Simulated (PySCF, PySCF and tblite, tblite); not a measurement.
# C5H7NOS: a path driven as rotation about a bond, and NMR exchange

Aim: the barrier and rate of rotation about a bond in C5H7NOS (`CS/C=C/OCC#N`), and what it does to NMR lines.

Programs: PySCF 2.14.0 with density-fitted response routines of our own, and tblite 0.8.0. All values are computed, except where a source is named. Atoms count from 0 throughout.

## Step 1: The molecule as given

15 atoms, charge 0, multiplicity 1; geometry from: force field or distance geometry start.

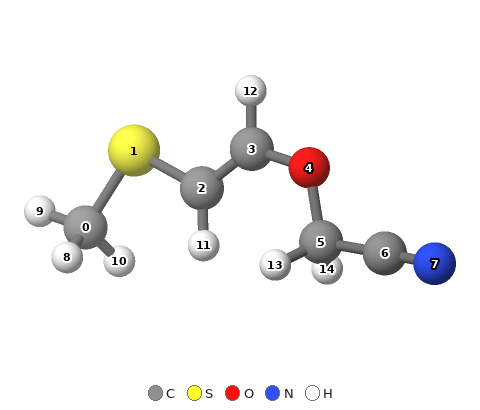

The starting geometry (carbon grey, sulfur yellow, oxygen red, nitrogen blue, hydrogen white), atoms numbered.

## Step 2: GFN2-xTB relaxation, start minimum

The job: settings as JSON, then the geometry in Å.

```
{"job": {"xc": "GFN2-xTB", "basis": "xTB", "kind": "relax"}, "charge": 0, "multiplicity": 1}
C      3.077600     0.921000     0.165800
S      2.275500    -0.547600     0.840100
C      0.650700    -0.307400     0.347000
C     -0.308500    -1.191300     0.645400
O     -1.644600    -1.192000     0.361400
C     -2.155000    -0.085200    -0.402800
C     -3.594600    -0.241700    -0.630000
N     -4.730100    -0.337800    -0.817200
H      2.630700     1.824400     0.595300
H      4.130400     0.908900     0.414500
H      2.957400     0.945700    -0.922900
H      0.414700     0.587500    -0.223400
H     -0.097200    -2.097500     1.234400
H     -1.969700     0.846700     0.147100
H     -1.641800    -0.025800    -1.366600
```

Command:

```bash
OMP_NUM_THREADS=1 python ens_run.py task.json out
```

The driver reads the study from task.json and runs its stages one after another.

Standard output:

```text
step      E/eV     max force
  0    -664.39363    1.817
  1    -664.41094    4.678
  2    -664.45650    1.472
  3    -664.48180    0.541
  4    -664.48631    0.269
  5    -664.49225    0.405
  6    -664.49363    0.127
  7    -664.49436    0.072
  8    -664.49497    0.115
  9    -664.49562    0.105
 10    -664.49603    0.064
 11    -664.49644    0.050
 12    -664.49675    0.071
 13    -664.49706    0.053
 14    -664.49734    0.045
 15    -664.49758    0.052
 16    -664.49777    0.051
 17    -664.49796    0.046
 18    -664.49818    0.049
 19    -664.49842    0.057
 20    -664.49858    0.042
 21    -664.49866    0.020
 22    -664.49872    0.029
 23    -664.49881    0.036
 24    -664.49892    0.038
 25    -664.49906    0.034
 26    -664.49918    0.034
 27    -664.49930    0.038
 28    -664.49942    0.030
 29    -664.49952    0.032
 30    -664.49959    0.026
 31    -664.49963    0.017
 32    -664.49967    0.018
 33    -664.49971    0.020
 34    -664.49975    0.019
 35    -664.49978    0.018
 36    -664.49983    0.024
 37    -664.49991    0.027
 38    -664.50003    0.031
 39    -664.50017    0.035
 40    -664.50027    0.023
 41    -664.50033    0.016
 42    -664.50037    0.015
 43    -664.50040    0.015
 44    -664.50043    0.011
 45    -664.50044    0.007
 46    -664.50044    0.006
 47    -664.50045    0.008
 48    -664.50046    0.006
 49    -664.50046    0.004
 50    -664.50046    0.004
 51    -664.50046    0.003
 52    -664.50047    0.004
 53    -664.50047    0.004
 54    -664.50047    0.002
 55    -664.44741    0.930
 56    -664.46910    2.475
 57    -664.47883    1.564
 58    -664.49835    0.172
 59    -664.49980    0.131
 60    -664.50120    0.106
 61    -664.50156    0.067
 62    -664.50192    0.050
 63    -664.50207    0.032
 64    -664.50220    0.036
 65    -664.50240    0.053
 66    -664.50259    0.045
 67    -664.50273    0.029
 68    -664.50282    0.023
 69    -664.50288    0.023
 70    -664.50292    0.022
 71    -664.50294    0.010
 72    -664.50295    0.007
 73    -664.50296    0.009
 74    -664.50297    0.011
 75    -664.50298    0.009
 76    -664.50299    0.006
 77    -664.50299    0.007
 78    -664.50300    0.010
 79    -664.50301    0.011
 80    -664.50302    0.009
 81    -664.50304    0.010
 82    -664.50305    0.013
 83    -664.50308    0.020
 84    -664.50311    0.024
 85    -664.50314    0.017
 86    -664.50317    0.011
 87    -664.50318    0.011
 88    -664.50320    0.012
 89    -664.50322    0.012
 90    -664.50324    0.013
 91    -664.50326    0.010
 92    -664.50328    0.012
 93    -664.50330    0.014
 94    -664.50333    0.016
 95    -664.50337    0.016
 96    -664.50339    0.013
 97    -664.50342    0.011
 98    -664.50344    0.012
 99    -664.50346    0.011
100    -664.50347    0.008
101    -664.50348    0.010
102    -664.50349    0.011
103    -664.50351    0.013
104    -664.50354    0.015
105    -664.50357    0.016
106    -664.50360    0.016
107    -664.50364    0.015
108    -664.50367    0.015
109    -664.50371    0.014
110    -664.50373    0.012
111    -664.50374    0.009
112    -664.50375    0.010
113    -664.50376    0.008
114    -664.50377    0.009
115    -664.50378    0.010
116    -664.50379    0.010
117    -664.50381    0.008
118    -664.50382    0.011
119    -664.50384    0.013
120    -664.50386    0.029
121    -664.50388    0.037
122    -664.50390    0.010
123    -664.50391    0.015
124    -664.50392    0.018
125    -664.50394    0.009
126    -664.50395    0.008
127    -664.50396    0.009
128    -664.50397    0.007
129    -664.50399    0.008
130    -664.50400    0.008
131    -664.50401    0.009
132    -664.50402    0.008
133    -664.50403    0.005
134    -664.50403    0.005
135    -664.50404    0.008
136    -664.50405    0.009
137    -664.50405    0.007
138    -664.50406    0.007
139    -664.50407    0.007
140    -664.50408    0.010
141    -664.50409    0.010
142    -664.50410    0.010
143    -664.50412    0.012
144    -664.50415    0.012
145    -664.50417    0.010
146    -664.50419    0.010
147    -664.50421    0.013
148    -664.50422    0.012
149    -664.50423    0.006
150    -664.50423    0.005
151    -664.50423    0.004
152    -664.50424    0.004
153    -664.50424    0.004
154    -664.50424    0.003
155    -664.50424    0.003
156    -664.50424    0.003
```

Relaxing gained 0.111 eV and moved the atoms by 0.25 Å on average (rms).

## Step 3: Relaxed scan, rotation

The job: settings as JSON, then the geometry in Å.

```
{"job": {"xc": "GFN2-xTB", "basis": "xTB", "coordinate": [["t", [2, 3, 4, 5], 0.5], ["t", [12, 3, 4, 5], 0.5]], "kind": "drive"}, "charge": 0, "multiplicity": 1}
C      3.053393     0.819585    -0.007750
S      2.238317    -0.426202     1.039918
C      0.587273    -0.243348     0.452474
C     -0.278116    -1.249637     0.509784
O     -1.590303    -1.248428     0.161585
C     -2.126946    -0.034697    -0.319752
C     -3.539866    -0.213395    -0.589869
N     -4.653256    -0.335245    -0.808317
H      2.608839     1.794833     0.170323
H      4.098855     0.832438     0.281279
H      2.959266     0.534903    -1.051591
H      0.354043     0.746798     0.096197
H      0.006960    -2.222715     0.880876
H     -2.013552     0.768616     0.426423
H     -1.630526     0.274066    -1.254181
```

Standard output:

```text
point  coordinate     E/eV
  0    103.900     -664.48411
  1    118.700     -664.42996
  2    133.600     -664.35656
  3    148.700     -664.31195
  4    164.000     -664.27017
  5    179.300     -664.26248
  6    194.500     -664.29634
  7    209.600     -664.33707
  8    224.600     -664.37757
  9    239.300     -664.46310
 10    254.400     -664.49145
 11    269.300     -664.49890
```

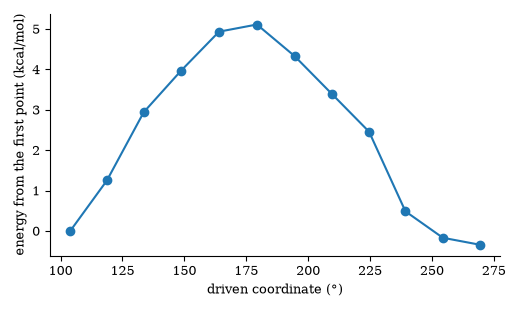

Energy along the scan.

## Step 4: Nudged elastic band, leg 1

The job, as its differences from that of step 3:

```diff
@@ -1,2 +1,2 @@
-{"job": {"xc": "GFN2-xTB", "basis": "xTB", "coordinate": [["t", [2, 3, 4, 5], 0.5], ["t", [12, 3, 4, 5], 0.5]], "kind": "drive"}, "charge": 0, "multiplicity": 1}
+{"job": {"xc": "GFN2-xTB", "basis": "xTB", "kind": "neb"}, "charge": 0, "multiplicity": 1}
 C      3.053393     0.819585    -0.007750
```

Standard output:

```text
image   E - E0 / eV
  0       0.0000
  1       0.1110
  2       0.2432
  3       0.1574
  4       0.0506
  5       0.0098
  6      -0.0033
```

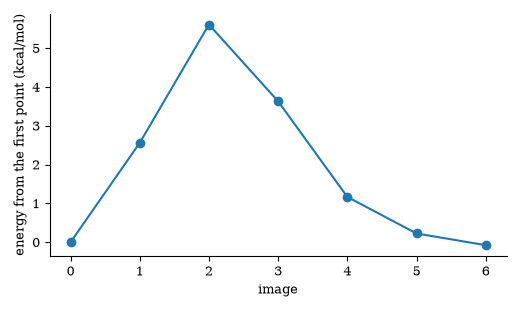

Energy along the band.

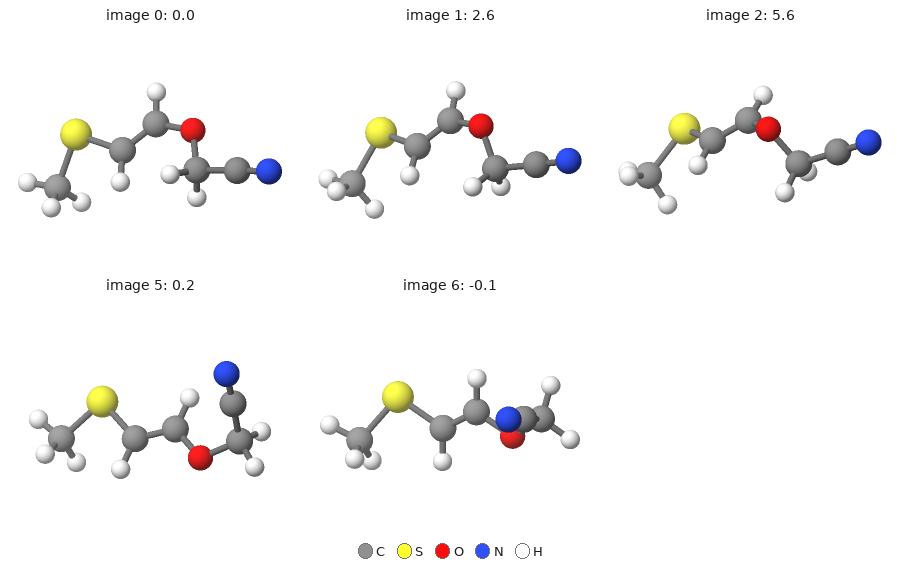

Images along the band, with energies in kcal/mol.

## Step 5: Saddle search, leg 1

The job: settings as JSON, then the geometry in Å.

```
{"job": {"xc": "GFN2-xTB", "basis": "xTB", "kind": "saddle"}, "charge": 0, "multiplicity": 1}
C      3.203112     0.802632     0.077682
S      2.338096    -0.762610     0.420204
C      0.704726    -0.154522     0.546946
C     -0.368734    -0.937317     0.554320
O     -1.638195    -0.426231     0.715451
C     -2.277346    -0.019819    -0.490021
C     -3.652263    -0.481048    -0.507932
N     -4.733176    -0.848935    -0.522941
H      3.031188     1.502139     0.890252
H      4.259624     0.566086     0.009987
H      2.854321     1.209472    -0.866999
H      0.620190     0.917066     0.645067
H     -0.301169    -2.015273     0.459757
H     -2.276041     1.079346    -0.561100
H     -1.764335    -0.430986    -1.370674
```

Standard output:

```text
step      E/eV     max force
  0    -664.26103   0.0122
  1    -664.26499   0.0646
  2    -664.26280   0.0157
  3    -664.26427   0.0542
  4    -664.26333   0.0105
  5    -664.26412   0.0110
  6    -664.26495   0.0127
  7    -664.26577   0.0223
  8    -664.26658   0.0249
  9    -664.26738   0.0258
 10    -664.26818   0.0262
 11    -664.26902   0.0169
 12    -664.27018   0.0373
 13    -664.27134   0.0467
 14    -664.27247   0.0530
 15    -664.27359   0.0548
 16    -664.27475   0.0336
 17    -664.27629   0.0734
 18    -664.27540   0.0172
 19    -664.27628   0.0261
 20    -664.27715   0.0309
 21    -664.27800   0.0214
 22    -664.27912   0.0469
 23    -664.27846   0.0140
 24    -664.27909   0.0191
 25    -664.27970   0.0214
 26    -664.28031   0.0157
 27    -664.28116   0.0287
 28    -664.28201   0.0331
 29    -664.28286   0.0349
 30    -664.28371   0.0349
 31    -664.28486   0.0355
 32    -664.28599   0.0594
 33    -664.28712   0.0644
 34    -664.28819   0.0712
 35    -664.28918   0.0751
 36    -664.29020   0.0422
 37    -664.29146   0.0889
 38    -664.29073   0.0216
 39    -664.29143   0.0329
 40    -664.29211   0.0525
 41    -664.29273   0.0306
 42    -664.29354   0.0646
 43    -664.29305   0.0152
 44    -664.29351   0.0226
 45    -664.29397   0.0254
 46    -664.29437   0.0165
 47    -664.29490   0.0373
 48    -664.29543   0.0485
 49    -664.29588   0.0506
 50    -664.29625   0.0580
 51    -664.29660   0.0355
 52    -664.29703   0.0726
 53    -664.29682   0.0111
 54    -664.29707   0.0245
 55    -664.29727   0.0339
 56    -664.29745   0.0184
 57    -664.29765   0.0430
 58    -664.29754   0.0071
 59    -664.29765   0.0143
 60    -664.29775   0.0175
 61    -664.29783   0.0104
 62    -664.29791   0.0264
 63    -664.29796   0.0321
 64    -664.29799   0.0213
 65    -664.29799   0.0075
 66    -664.29800   0.0010
lowest wavenumbers (cm-1): -128.3 23.1 45.9 95.2 142.2 158.4
```

Point group C1; 1 imaginary mode, 128i cm⁻¹, carried by O4, H12, H11, C5. It was not shown to link both ends.

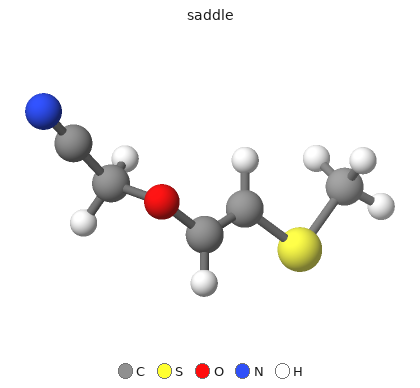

The saddle point.

## Step 6: Saddle search, leg 1

The job: settings as JSON, then the geometry in Å.

```
{"job": {"xc": "GFN2-xTB", "basis": "xTB", "kind": "saddle"}, "charge": 0, "multiplicity": 1}
C      3.232858     0.801631     0.114839
S      2.336579    -0.753269     0.423623
C      0.704157    -0.136531     0.534144
C     -0.370527    -0.917874     0.515616
O     -1.639806    -0.408644     0.685984
C     -2.303855    -0.021689    -0.513619
C     -3.671416    -0.505465    -0.501660
N     -4.741959    -0.902437    -0.487904
H      3.084831     1.485277     0.945498
H      4.281955     0.536189     0.034414
H      2.888793     1.241512    -0.816669
H      0.620435     0.933190     0.655805
H     -0.302672    -1.994763     0.402587
H     -2.317479     1.076637    -0.592600
H     -1.801893    -0.433763    -1.400059
```

Standard output:

```text
step      E/eV     max force
  0    -664.26248   0.0397
  1    -664.26528   0.0581
  2    -664.26734   0.1290
  3    -664.26668   0.0373
  4    -664.26819   0.1091
  5    -664.26737   0.0075
  6    -664.26823   0.0173
  7    -664.26911   0.0413
  8    -664.26859   0.0081
  9    -664.26909   0.0126
 10    -664.26961   0.0147
 11    -664.27012   0.0103
 12    -664.27084   0.0229
 13    -664.27156   0.0291
 14    -664.27228   0.0314
 15    -664.27300   0.0327
 16    -664.27374   0.0209
 17    -664.27473   0.0457
 18    -664.27415   0.0120
 19    -664.27471   0.0178
 20    -664.27527   0.0206
 21    -664.27582   0.0157
 22    -664.27659   0.0309
 23    -664.27738   0.0398
 24    -664.27818   0.0389
 25    -664.27934   0.0536
 26    -664.28053   0.0394
 27    -664.28215   0.0994
 28    -664.28120   0.0199
 29    -664.28212   0.0331
 30    -664.28306   0.0405
 31    -664.28398   0.0264
 32    -664.28523   0.0587
 33    -664.28448   0.0157
 34    -664.28518   0.0225
 35    -664.28590   0.0305
 36    -664.28658   0.0194
 37    -664.28750   0.0374
 38    -664.28844   0.0542
 39    -664.28933   0.0522
 40    -664.29043   0.0848
 41    -664.29158   0.0547
 42    -664.29291   0.1255
 43    -664.29217   0.0270
 44    -664.29293   0.0475
 45    -664.29363   0.0737
 46    -664.29430   0.0525
 47    -664.29506   0.0874
 48    -664.29573   0.1412
 49    -664.29632   0.1237
 50    -664.29684   0.2094
 51    -664.29675   0.0457
 52    -664.29710   0.0641
 53    -664.29738   0.0706
 54    -664.29761   0.0645
 55    -664.29780   0.1024
 56    -664.29795   0.0243
 57    -664.29798   0.0258
 58    -664.29799   0.0116
 59    -664.29800   0.0042
 60    -664.29800   0.0000
lowest wavenumbers (cm-1): -128.3 23.0 45.9 95.2 142.2 158.4
```

Point group C1; 1 imaginary mode, 128i cm⁻¹, carried by O4, H12, H11, C5. It was not shown to link both ends.

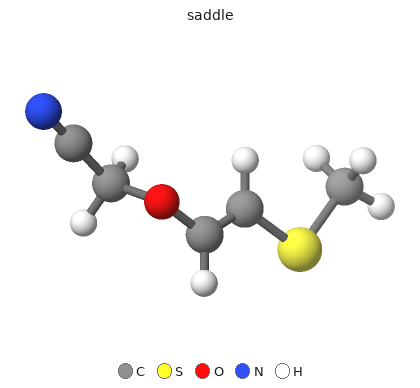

The saddle point.

## Step 7: Shieldings, start: PBE0/pcSseg-1 in dimethylsulfoxide

The job: settings as JSON, then the geometry in Å.

```
{"job": {"kind": "nmr", "xc": "PBE0", "basis": "pcSseg-1", "solvent": "dimethylsulfoxide", "pop": false}, "charge": 0, "multiplicity": 1}
C      3.053393     0.819585    -0.007750
S      2.238317    -0.426202     1.039918
C      0.587273    -0.243348     0.452474
C     -0.278116    -1.249637     0.509784
O     -1.590303    -1.248428     0.161585
C     -2.126946    -0.034697    -0.319752
C     -3.539866    -0.213395    -0.589869
N     -4.653256    -0.335245    -0.808317
H      2.608839     1.794833     0.170323
H      4.098855     0.832438     0.281279
H      2.959266     0.534903    -1.051591
H      0.354043     0.746798     0.096197
H      0.006960    -2.222715     0.880876
H     -2.013552     0.768616     0.426423
H     -1.630526     0.274066    -1.254181
```

Standard output:

```text
coarse grid: 13544 points
cycle   1  E = -722.1606998452  dE =  1.104e+00  |g| = 5.685e-01  |ddm| = 3.653e+00
cycle   2  E = -722.0544883128  dE =  1.062e-01  |g| = 9.262e-01  |ddm| = 1.071e+00
cycle   3  E = -722.2227395041  dE = -1.683e-01  |g| = 1.479e-01  |ddm| = 6.779e-01
cycle   4  E = -722.2266857594  dE = -3.946e-03  |g| = 6.177e-02  |ddm| = 1.257e-01
cycle   5  E = -722.2273897022  dE = -7.039e-04  |g| = 1.310e-02  |ddm| = 4.407e-02
cycle   6  E = -722.2274195383  dE = -2.984e-05  |g| = 4.958e-03  |ddm| = 1.345e-02
cycle   7  E = -722.2274249292  dE = -5.391e-06  |g| = 1.540e-03  |ddm| = 5.097e-03
final grid: 127592 points
cycle   8  E = -722.2880960296  dE = -2.851e-05  |g| = 1.278e-02  |ddm| = 3.560e-02
cycle   9  E = -722.2880570190  dE =  3.901e-05  |g| = 1.916e-02  |ddm| = 2.137e-02
cycle  10  E = -722.2881281521  dE = -7.113e-05  |g| = 2.077e-03  |ddm| = 1.331e-02
cycle  11  E = -722.2881291374  dE = -9.853e-07  |g| = 2.884e-04  |ddm| = 1.857e-03
cycle  12  E = -722.2881291495  dE = -1.214e-08  |g| = 1.925e-04  |ddm| = 3.650e-04
cycle  13  E = -722.2881291562  dE = -6.692e-09  |g| = 6.566e-05  |ddm| = 1.615e-04
cycle  14  E = -722.2881291571  dE = -9.397e-10  |g| = 1.445e-05  |ddm| = 4.847e-05
converged SCF energy = -722.2881291571

GIAO shielding tensors (ppm)
atom      isotropic    diamagn.    paramagn.     s11        s22        s33       span
  0 C      164.624     249.886     -85.262    143.518    162.527    187.826     44.307
  1 S      545.565    1056.092    -510.527    390.687    482.394    763.615    372.928
  2 C       78.781     262.674    -183.893      2.844     90.658    142.841    139.996
  3 C       37.112     250.049    -212.937    -61.327     71.159    101.505    162.832
  4 O      223.594     393.832    -170.238    121.617    268.680    280.486    158.869
  5 C      132.571     246.841    -114.269    108.372    116.247    173.096     64.724
  6 C       62.402     257.424    -195.021    -53.193    -53.042    293.442    346.635
  7 N      -24.099     340.506    -364.605   -194.641   -164.157    286.503    481.144
  8 H       29.184      29.662      -0.478     24.291     27.372     35.889     11.599
  9 H       29.599      27.280       2.319     24.685     26.241     37.870     13.186
 10 H       29.257      29.619      -0.362     24.148     27.272     36.350     12.202
 11 H       26.822      35.471      -8.649     22.518     25.976     31.973      9.455
 12 H       24.855      30.077      -5.222     20.487     25.029     29.049      8.563
 13 H       26.911      28.704      -1.793     22.246     27.994     30.494      8.248
 14 H       26.916      29.340      -2.424     22.119     27.853     30.775      8.657
```

It took 18 s on 1 thread of Arm Neoverse V2, shared host; peak memory 0.89 GiB.

In short: HOMO -6.00 eV, LUMO -0.02 eV; dipole 5.60 D.

## Step 8: Shieldings, saddle of leg 1: PBE0/pcSseg-1 in dimethylsulfoxide

The job: settings as JSON, then the geometry in Å.

```
{"job": {"kind": "nmr", "xc": "PBE0", "basis": "pcSseg-1", "solvent": "dimethylsulfoxide", "pop": false}, "charge": 0, "multiplicity": 1}
C      3.110554     1.017463     0.268893
S      2.382841    -0.641531     0.093529
C      0.694402    -0.234903     0.292910
C     -0.263758    -1.146966     0.416736
O     -1.589020    -0.809725     0.588299
C     -2.259575    -0.416687    -0.598336
C     -3.583573     0.065913    -0.264211
N     -4.627613     0.453438    -0.012997
H      2.878844     1.412697     1.253349
H      4.183480     0.898324     0.160750
H      2.730485     1.669087    -0.512517
H      0.476242     0.822416     0.301053
H     -0.052870    -2.209782     0.419006
H     -1.717349     0.390313    -1.116632
H     -2.363091    -1.270059    -1.289833
```

Standard output:

```text
coarse grid: 13544 points
cycle   1  E = -722.1506655832  dE =  1.082e+00  |g| = 5.880e-01  |ddm| = 3.647e+00
cycle   2  E = -722.0402371649  dE =  1.104e-01  |g| = 9.518e-01  |ddm| = 1.099e+00
cycle   3  E = -722.2156123706  dE = -1.754e-01  |g| = 1.491e-01  |ddm| = 6.918e-01
cycle   4  E = -722.2195120751  dE = -3.900e-03  |g| = 6.591e-02  |ddm| = 1.295e-01
cycle   5  E = -722.2203225752  dE = -8.105e-04  |g| = 1.146e-02  |ddm| = 4.823e-02
cycle   6  E = -722.2203469300  dE = -2.435e-05  |g| = 3.881e-03  |ddm| = 1.231e-02
cycle   7  E = -722.2203501827  dE = -3.253e-06  |g| = 1.373e-03  |ddm| = 3.980e-03
final grid: 127592 points
cycle   8  E = -722.2808983828  dE = -2.131e-05  |g| = 1.245e-02  |ddm| = 2.873e-02
cycle   9  E = -722.2808701362  dE =  2.825e-05  |g| = 1.748e-02  |ddm| = 2.063e-02
cycle  10  E = -722.2809291433  dE = -5.901e-05  |g| = 1.618e-03  |ddm| = 1.245e-02
cycle  11  E = -722.2809297297  dE = -5.864e-07  |g| = 2.833e-04  |ddm| = 1.527e-03
cycle  12  E = -722.2809297427  dE = -1.298e-08  |g| = 1.717e-04  |ddm| = 3.285e-04
cycle  13  E = -722.2809297480  dE = -5.388e-09  |g| = 5.536e-05  |ddm| = 1.351e-04
cycle  14  E = -722.2809297487  dE = -6.628e-10  |g| = 1.437e-05  |ddm| = 4.435e-05
converged SCF energy = -722.2809297487

GIAO shielding tensors (ppm)
atom      isotropic    diamagn.    paramagn.     s11        s22        s33       span
  0 C      165.525     249.889     -84.365    143.118    164.586    188.869     45.751
  1 S      542.674    1056.511    -513.837    407.566    472.863    747.591    340.025
  2 C       50.171     260.892    -210.721    -49.178     69.177    130.513    179.692
  3 C       37.899     251.123    -213.225    -65.465     81.055     98.107    163.572
  4 O      269.849     397.738    -127.888    182.571    271.614    355.364    172.793
  5 C      124.671     243.308    -118.637     90.541    108.530    174.941     84.399
  6 C       61.809     259.294    -197.485    -55.319    -51.952    292.698    348.017
  7 N      -21.626     340.729    -362.355   -187.608   -163.191    285.922    473.529
  8 H       29.139      29.120       0.020     23.979     27.174     36.266     12.286
  9 H       29.577      27.124       2.454     24.618     26.340     37.773     13.155
 10 H       29.103      29.833      -0.730     23.971     27.374     35.965     11.994
 11 H       25.457      34.998      -9.541     22.465     23.092     30.813      8.347
 12 H       24.963      30.884      -5.921     20.964     24.685     29.241      8.277
 13 H       27.120      29.072      -1.951     22.901     28.287     30.173      7.272
 14 H       26.828      25.314       1.513     22.928     26.189     31.366      8.437
```

Wall time 23 s (1 thread of Arm Neoverse V2, shared host); peak memory 0.9 GiB.

Key values: HOMO -6.19 eV, LUMO -0.22 eV; dipole 5.65 D.

The fields below are evaluated on a grid from the run's orbitals.

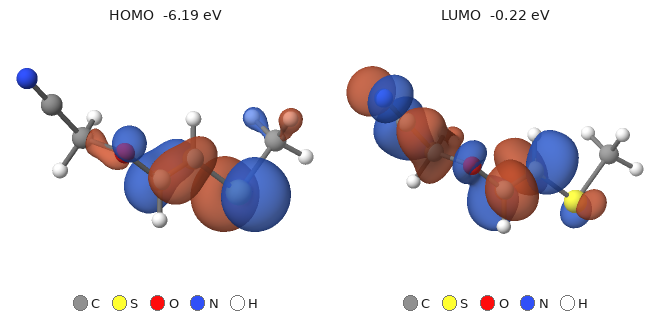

Frontier orbitals at PBE0/pcSseg-1; each surface holds 70 % of the orbital's density, blue and red mark the sign.

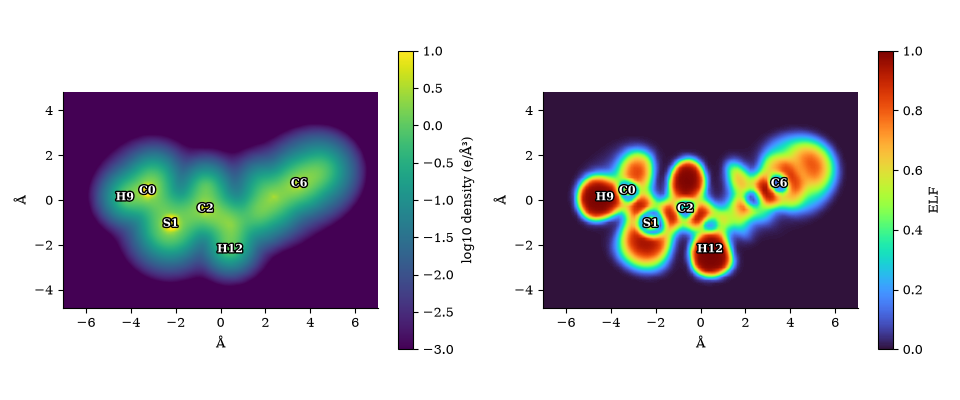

Density (left) and ELF (right) in a plane through or near 6 of the atoms.

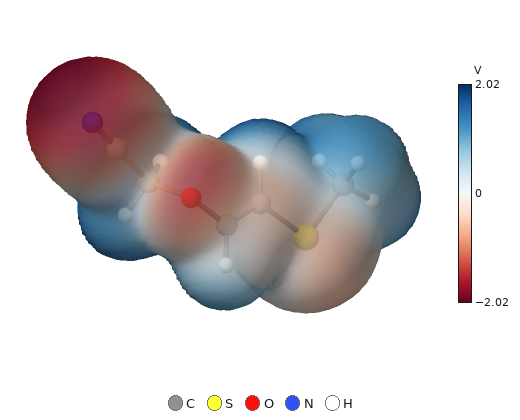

Electrostatic potential on the surface of density 0.002 e/bohr³; red is low, blue high. It runs from -2.02 V near N7 to 1.85 V near H13.

(Continued in part 2 of 2.)
